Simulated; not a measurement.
# Gate voltage at the highest density: 1T-PtSSe bilayer, AA

A layer charged from two gates alike needs a voltage that grows with the carrier density; the slope is e over the total capacitance.

How it was computed: unnamed code, plane waves with PAW datasets (the program's set soft_2), PBE-D3(BJ); isolated slab, charged sheets 4.5 Å from the outer atoms behind model barriers, atoms held, Fermi-Dirac smearing of 0.02585 eV. The voltage is that of the gates (their mean) against the layer's Fermi level, from the uncharged case, which has a gap of 0.34 eV.

| run | added electrons (10¹³ per cm²) | gate voltage (V) |
| --- | --- | --- |
| run 1 | −1.00 | −0.47 |
| run 2 | −2.00 | −0.81 |
| run 3 | −4.00 | −1.47 |
| run 4 | −7.00 | −2.47 |
| run 5 | −11.00 | ? |

Q: Estimate the withheld value from the rows shown.

A least-squares line through the 4 rows shown has slope 0.3329 and intercept −0.1399; no row lies more than 0.01 V off it. The capacitance is 1.602/0.3329 = 4.81 µF/cm², against 3.94 µF/cm² for plates 4.5 Å apart in vacuum on both sides; it is the larger, as where the added charge has its centre outside the outer atoms (not examined here). The intercept is mostly the shift of the Fermi level from inside the gap to the band edge. At −11.00 it gives 0.3329 × (−11.00) + (−0.1399) = −3.80 V, beyond the rows fitted. Rounding and scatter of the rows alone allow about ±0.012 V there.

The run itself gives −3.81 V: a miss of −0.01 V, or 0.3 % of the value. The line holds within the rounding of the rows.

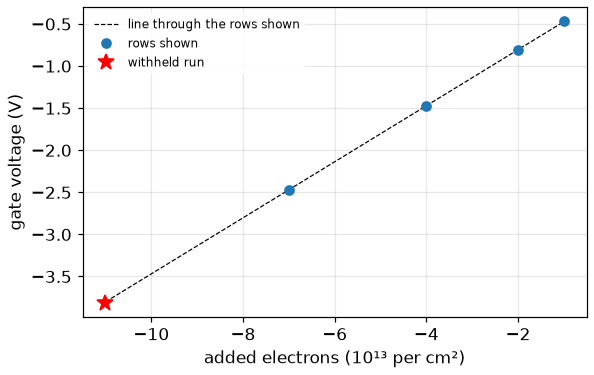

The fit and the withheld run.

Caveats: The gates are model sheets, not atoms, and low densities sample few k-points. Spin-orbit coupling is left out, which changes the bands of elements this heavy.

Measured cost of this study's runs, whether or not they are used above (PBE-D3(BJ), PtSeS, 6 atoms, cutoff 420 eV), all on 4 threads of Intel Xeon Gold 6455B (Sapphire Rapids), shared host:

| run | charge | k-mesh | wall time |
| --- | --- | --- | --- |
| cell relaxation | 0 | 12×12×1 | 70 s |
| SCF, bands and DOS | 0 | 48×48×1 | 2.9 min |
| SCF and bands | +0.011516 | 48×48×1 | 2.5 min |
| SCF and bands | +0.023032 | 48×48×1 | 2.1 min |
| SCF and bands | +0.046064 | 48×48×1 | 2.2 min |
| SCF and bands | +0.080614 | 48×48×1 | 2.1 min |
| SCF and bands | +0.126678 | 48×48×1 | 2.2 min |
| SCF, bands and DOS | -0.023032 | 48×48×1 | 2.4 min |
| SCF, bands and DOS | -0.069098 | 48×48×1 | 2.4 min |
